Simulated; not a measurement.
A series of calculations on Si2NH5O2

Part 1: Relaxation

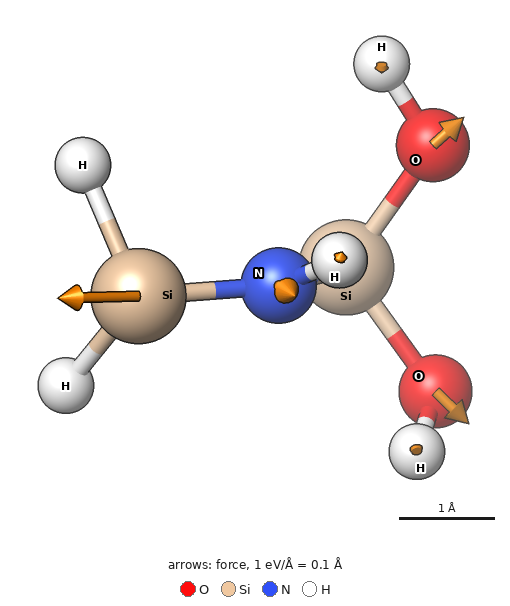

Starting geometry of Si₂NH₅O₂ with the computed forces as orange arrows. The picture is a ball-and-stick view, seen at a tilt.

The run was meant to prepare an end point of a later path (inversion) calculation, from a guessed geometry; whether the relaxed structure still is that end point isn't judged here.

Computed with RKS r2SCAN-D4/STO-3G. Set-up: no spin polarisation; force threshold 0.015 eV/Å; at most 40 steps.

Q: What follows when this structure is relaxed?

A: It isn't relaxed: the largest force vector, on a Si atom, is 9.82 eV/Å. The final displacements have little in common with the starting forces (cosine between the two patterns 0.07). The atom that moves furthest after the best rigid fit is an H atom (1.81 Å). Largest moves by element: H 1.81 Å, O 0.91 Å, N 0.70 Å, Si 0.45 Å. Among the contacts that change: Si–Si 2.866 → 3.256 Å, N–Si 1.576 → 1.787 Å, N–Si 1.542 → 1.748 Å, O–Si 1.610 → 1.718 Å. Bond angles that change, for instance: O–Si–N 96.8° → 109.3°, O–Si–O 108.7° → 96.8°, N–Si–H 113.3° → 103.3°. Among other motions, groups turn about N–Si by about 95°, O–Si by about 55°, N–Si by about 45°. After 16 geometry steps the energy has fallen by 3.982 eV. Largest force component: 9.1 eV/Å at the start, 0.0075 eV/Å at the end. The run took 2 min on 1 thread of Arm Neoverse V1, on a shared host, peak memory 0.14 GiB.

Limits of the set-up: STO-3G is a minimal basis, so the numbers are rough.

Part 2: Relaxation

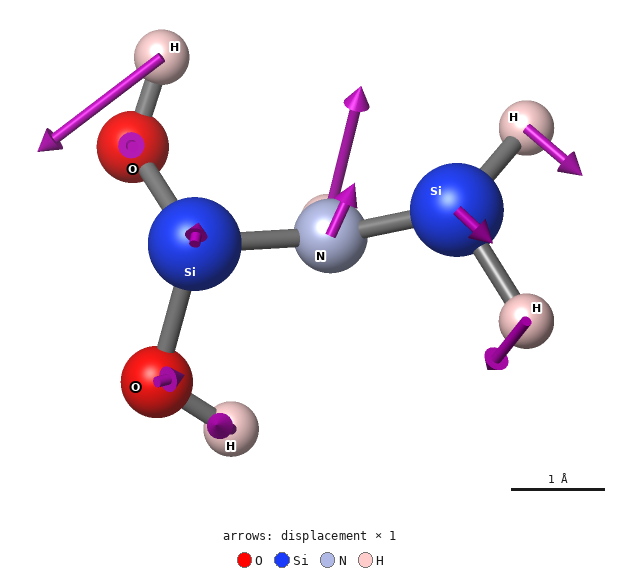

A relaxation of Si2NH5O2. The starting structure is drawn; purple arrows show the displacements, at their true length. The two geometries are superimposed by the best rigid fit.

A ball-and-stick model, seen at a tilt.

The run was meant to prepare an end point of a later path (inversion) calculation, from a guessed geometry; whether the relaxed structure still is that end point isn't judged here.

Theory: RKS r2SCAN-D4/STO-3G. Set-up: no spin polarisation; force threshold 0.015 eV/Å; at most 40 steps.

Q: Describe the change and its energy.

A: The largest move after the best rigid fit is that of an H atom, 1.79 Å. By element the largest moves are H 1.79 Å, N 0.64 Å, Si 0.54 Å, O 0.44 Å. Among the contacts that change: Si–Si 2.866 → 3.214 Å, N–Si 1.542 → 1.756 Å, N–Si 1.576 → 1.784 Å, O–Si 1.610 → 1.736 Å. Among the angles between lasting bonds that change: N–Si–H 113.3° → 100.9°, Si–O–H 114.2° → 103.8°, Si–O–H 111.3° → 104.2°. Among other motions, groups turn about O–Si by about 105°, O–Si by about 80°, N–Si by about 75°. Over 31 accepted moves (36 points after the start) the energy falls by 366.4 kJ/mol. Largest force component: 9.5 eV/Å at the start, 0.013 eV/Å at the end. The line search rejected the trial steps at points 13, 16, 18, 25, 28 of the run, counted from 0. The run took 4.1 min on 1 thread of Arm Neoverse V1, on a shared host, peak memory 0.14 GiB.

Limits of the set-up: STO-3G is a minimal basis, so the numbers are rough.

Part 3: Path

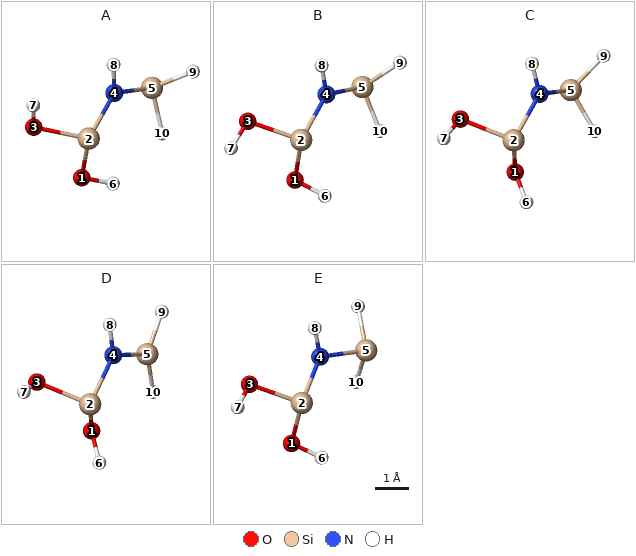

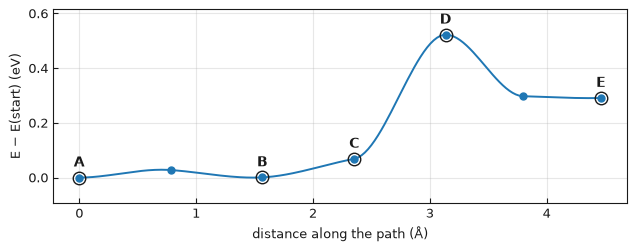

A nudged-elastic-band calculation for Si2NH5O2. Images are numbered from 0 (start) to 6 (end). Frames A to E are images 0, 2, 3, 4, 6. Style: ball-and-stick. Shown at a tilt.

All numbers below come from an electronic-structure code, RKS r2SCAN-D4/STO-3G. Set-up: 5 movable images; climbing image; force threshold 0.05 eV/Å; iteration limit 60; starting path by image-dependent pair potential.

Q: What happens along the path, and what is the barrier?

A: The path has more than one stage, and so few images may leave a stage unresolved. No bond forms or breaks between the ends. Bond angles that change up to the highest image, for instance: N4–Si5–H10 103.3° → 121.6°, O1–Si2–N4 105.5° → 87.2°. Forward barrier 0.52 eV, backward barrier 0.23 eV, with image 4 at the top; the reaction energy is +0.29 eV. The profile has 2 maxima (images 1, 4) with a dip at image 2 (0.00 eV), so the process runs in steps. The band converged in 12 iterations. The largest component of the band force went from 2 to 0.049 eV/Å. The climbing image converged on the top of the path. Its vibrational analysis gives one imaginary mode (515i cm⁻¹), as a transition state must have.

Limits of the set-up: STO-3G is a minimal basis, so the numbers are rough.

Cost: 5.1 min on 1 thread of Arm Neoverse V1, with other jobs on the host, peak memory 0.12 GiB.
